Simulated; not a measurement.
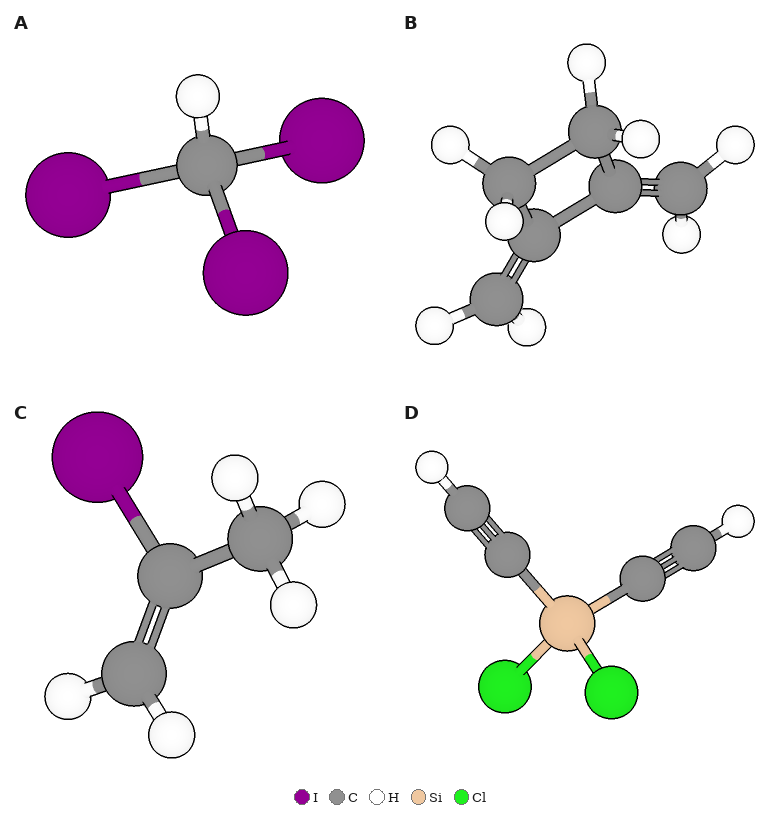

```sh
dft run in.yaml --threads 4 --pin off --events-out ev --progress --plain --max-ram 10444MiB
```

```yaml
crystal:
  periodic: [false, false, false]
  atoms:
    - {symbol: C, position_ang: [-0.135707, 1.313522, -0.473634]}
    - {symbol: C, position_ang: [-0.199824, -0.004588, -0.387176]}
    - {symbol: C, position_ang: [0.334217, -0.837148, 0.723382]}
    - {symbol: I, position_ang: [-1.128264, -1.097330, -1.925203]}
    - {symbol: H, position_ang: [-0.542002, 1.870142, -1.307055]}
    - {symbol: H, position_ang: [0.344772, 1.875004, 0.322687]}
    - {symbol: H, position_ang: [-0.461808, -1.419575, 1.193788]}
    - {symbol: H, position_ang: [1.079405, -1.547366, 0.356675]}
    - {symbol: H, position_ang: [0.797812, -0.198960, 1.479434]}
basis:
  gaussian: {orbitals: def2-TZVPP}
hamiltonian: {xc: {name: wB97M-V}}
output: {forces: true, orbitals: {seedname: orbitals}}
```

Question: Which picture belongs to the input above?

Answer: C. The file holds C3H5I, `C=C(C)I`.

Cost: 4 timed runs behind this (inputs of 5 to 14 atoms) took 8 to 27 s of wall time each, on 4 threads of Arm Neoverse V1. For example: wB97M-V/def2-TZVPP single point, 9 s. The hosts were shared with other jobs. The program was a development build.
